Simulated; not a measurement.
# Cs2Ge: one candidate structure, part 3 of 3

Aim: relax Cs2Ge from this start, AlB2 type (P6/mmm, No. 191), and see where it ends.

DFT PBE, scalar-relativistic, plane waves, PAW. The steps go on from the part before.

### 4 Coarse relaxation (candidate A)

File input.yaml:

```yaml
crystal:
  lattice:
    - [6.4510985624, 0.0, 0.0]
    - [-3.2255492812, 5.5868152374, 0.0]
    - [0.0, 0.0, 3.6147647371]
  atoms:
    - { symbol: Cs, position: [0.3333333333, 0.6666666667, 0.5] }
    - { symbol: Cs, position: [0.6666666667, 0.3333333333, 0.5] }
    - { symbol: Ge, position: [0.0, 0.0, 0.0] }
basis:
  ecutwfc: 420
kpoints:
  mp_grid: { grid: [3, 3, 6] }
hamiltonian:
  xc: pbe
scf:
  occupations: { method: gaussian, width: 0.1 }
  lower_state_search: "off"
output:
  forces: true
  stress: true
  eigenvalues: true
relax:
  adjacent_minimum: "off"
  f_tol: 0.04
  max_steps: 70
  cell: { stress_tol: 0.4 }
```

On the command line:

```sh
$ dft run input.yaml --threads 1 --pin off --max-ram 2560MiB --backend cpu --events-out ev --progress --plain --runs-dir out
```

Standard output, shortened:

```text
Warning: RAYON_NUM_THREADS=1 ignored (pool sized by the plan → 1); use --threads N
[...]
Pseudopotentials: kind: paw
Pseudopotential: Cs, paw, valence charge 9, recommended cutoff 420 eV (normal), Cs.paw
Pseudopotential: Ge, paw, valence charge 14, recommended cutoff 420 eV (normal), Ge.paw
Functional definition: PBE
[...]
Crystal: 3 atoms, lattice volume = 130.280 Å³
[...]
  F+E_penalty+E_count = -15635.56044443 eV   max|allowed force component| = 2.313e-17 eV/Å   (the final SCF, on the basis selected at the relaxed cell)
  cell:  # Å, volume = 130.8415 Å³
    - [6.354514355973884, 0.0, 0.0]
    - [-3.177257177986942, 5.5031708609862955, 0.0]
    - [0.0, 0.0, 3.74153762781437]
  atoms:
    - { symbol: Cs, position: [0.3333333333333333, 0.6666666666666666, 0.5] }
    - { symbol: Cs, position: [0.6666666666666665, 0.3333333333333333, 0.5] }
    - { symbol: Ge, position: [6.599912136195476e-36, -6.703038532039596e-36, 0.0] }
```

It took 7.6 s on 1 thread of Arm Neoverse V2, shared host; peak memory 0.38 GiB.

Step by step:

```csv
step,E - E(step 1) (eV/cell),largest force component (eV/Å),pressure (GPa),volume (Å³)
1,0.0000,0.0000,0.02,130.28
2,-0.0160,0.0000,0.05,130.40
3,-0.0237,0.0000,0.08,130.84
4,-0.0237,0.0000,0.08,130.84
```

Step 1 is the start. Step 4 repeats the geometry before it on a plane-wave basis chosen anew for that cell, so its energy need not be comparable with the rows above.

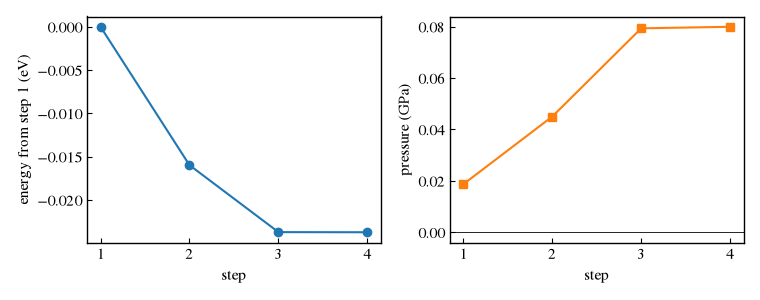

Energy and pressure along the relaxation.

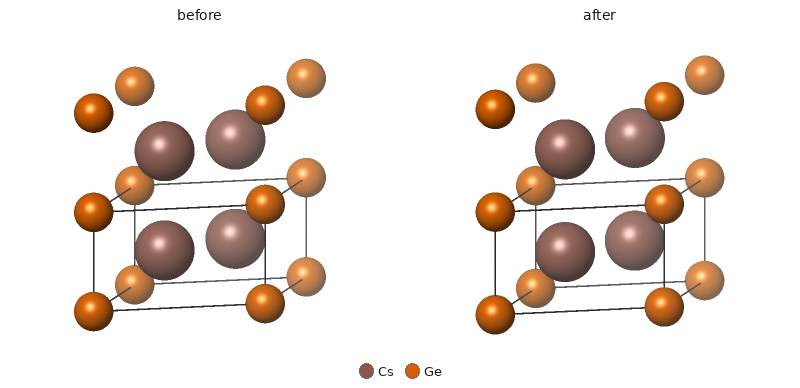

Before and after, at one scale.

|  | before | after | change |
| --- | --- | --- | --- |
| a (Å) | 6.451 | 6.355 | -1.5 % |
| b (Å) | 6.451 | 6.355 | -1.5 % |
| c (Å) | 3.615 | 3.742 | +3.5 % |
| volume (Å³/atom) | 43.43 | 43.61 | +0.4 % |
| shortest distance (Å) | 3.615 | 3.669 | +1.5 % |
| space group (0.01 Å) | P6/mmm | P6/mmm | same |

The run keeps the 24 symmetry operations of the start, so it could not have lowered the symmetry.

### 5 Relaxing cell and atoms (candidate A)

File input.yaml:

```yaml
crystal:
  lattice:
    - [6.354514356, 0.0, 0.0]
    - [-3.177257178, 5.503170861, 0.0]
    - [0.0, 0.0, 3.7415376278]
  atoms:
    - { symbol: Cs, position: [0.3333333333, 0.6666666667, 0.5] }
    - { symbol: Cs, position: [0.6666666667, 0.3333333333, 0.5] }
    - { symbol: Ge, position: [0.0, 0.0, 0.0] }
basis:
  ecutwfc: 420
kpoints:
  mp_grid: { grid: [12, 12, 12] }
hamiltonian:
  xc: pbe
scf:
  occupations: { method: gaussian, width: 0.1 }
output:
  forces: true
  stress: true
  eigenvalues: true
  write_density: true
  write_potential: true
  elf: true
  volumetric_format: npy
relax:
  adjacent_minimum: "off"
  f_tol: 0.01
  max_steps: 80
  cell: { stress_tol: 0.05 }
```

On the command line:

```sh
$ dft run input.yaml --threads 1 --pin off --max-ram 2560MiB --backend cpu --events-out ev --progress --plain --runs-dir out
```

Standard output, shortened:

```text
Warning: RAYON_NUM_THREADS=1 ignored (pool sized by the plan → 1); use --threads N
[...]
[... 4 set-up lines as earlier in the session ...]
[...]
Crystal: 3 atoms, lattice volume = 130.841 Å³
[...]
  F+E_penalty+E_count = -15635.57274626 eV   max|allowed force component| = 2.313e-17 eV/Å   (the final SCF, on the basis selected at the relaxed cell)
  cell:  # Å, volume = 131.6739 Å³
    - [6.3931402406508395, 0.0, 0.0]
    - [-3.1965701203254198, 5.536621858360186, 0.0]
    - [0.0, 0.0, 3.719979494357455]
  atoms:
    - { symbol: Cs, position: [0.3333333333333333, 0.6666666666666666, 0.5000000000000001] }
    - { symbol: Cs, position: [0.6666666666666666, 0.3333333333333333, 0.5000000000000001] }
    - { symbol: Ge, position: [-1.1834823308137249e-34, 9.332461802022307e-35, 0.0] }
```

It took 72 s on 1 thread of Arm Neoverse V2, shared host; peak memory 0.6 GiB.

The steps of the relaxation:

```csv
step,E - E(step 1) (eV/cell),largest force component (eV/Å),pressure (GPa),volume (Å³)
1,0.0000,0.0000,0.11,130.84
2,-0.0010,0.0000,0.06,131.23
3,-0.0015,0.0000,0.00,131.67
4,-0.0015,0.0000,0.00,131.67
```

Step 1 is the start. Step 4 repeats the geometry before it on a plane-wave basis chosen anew for that cell, so its energy need not be comparable with the rows above.

|  | before | after | change |
| --- | --- | --- | --- |
| a (Å) | 6.355 | 6.393 | +0.6 % |
| b (Å) | 6.355 | 6.393 | +0.6 % |
| c (Å) | 3.742 | 3.720 | -0.6 % |
| volume (Å³/atom) | 43.61 | 43.89 | +0.6 % |
| shortest distance (Å) | 3.669 | 3.691 | +0.6 % |
| space group (0.01 Å) | P6/mmm | P6/mmm | same |

Forces and stress were held to the start's 24 operations: a distortion of lower symmetry was not tested.

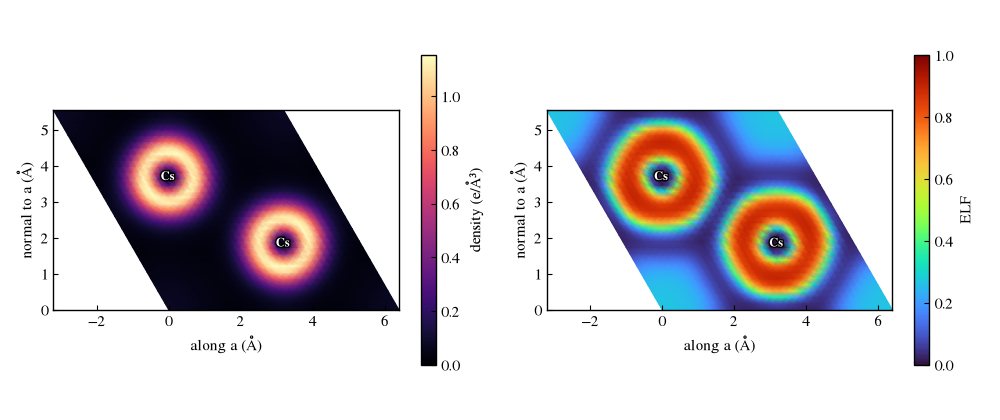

Density (left) and ELF (right) in a lattice plane of the grid's cell (edges 6.39 and 6.39 Å, at 0.500 of the third edge), which holds Cs. Only atoms in the plane are labelled. Both are smooth fields of the valence electrons: close to the nuclei they are not physical.

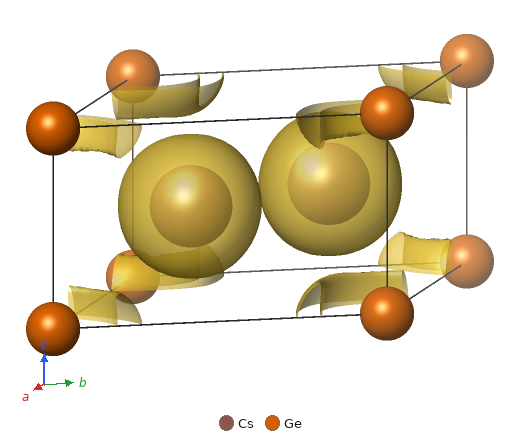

Surface of ELF = 0.68, drawn in one cell.

Outside the cores ELF peaks at 0.74 beside Ge, off the lines to its neighbours, 1.4 Å from Ge.

### 6 Results

This closing draws on all 3 parts.

Formation energies count from the elements, computed with the same settings in runs not shown here.

Rows marked E are candidates relaxed earlier by the same steps.

```
candidate                         start  space group at the end  atoms  volume (Å³/atom)  energy above the lowest (meV/atom)  gap on the mesh (eV)  formation energy (eV/atom)
       E1  Li2Pt type (P6/mmm, No. 191)                  P6/mmm      3             43.84                                 0.0                  0.00                      +0.316
        A   AlB2 type (P6/mmm, No. 191)                  P6/mmm      3             43.89                                 0.0                  0.00                      +0.316
```

What this shows: E1 and A end within 0.1 meV/atom of each other in the same space group, most likely the same structure. The ranking holds among these candidates alone. The lowest formation energy here, +0.32 eV/atom, is positive, so the elements lie lower than the structures tried; another structure of the compound can lie lower.
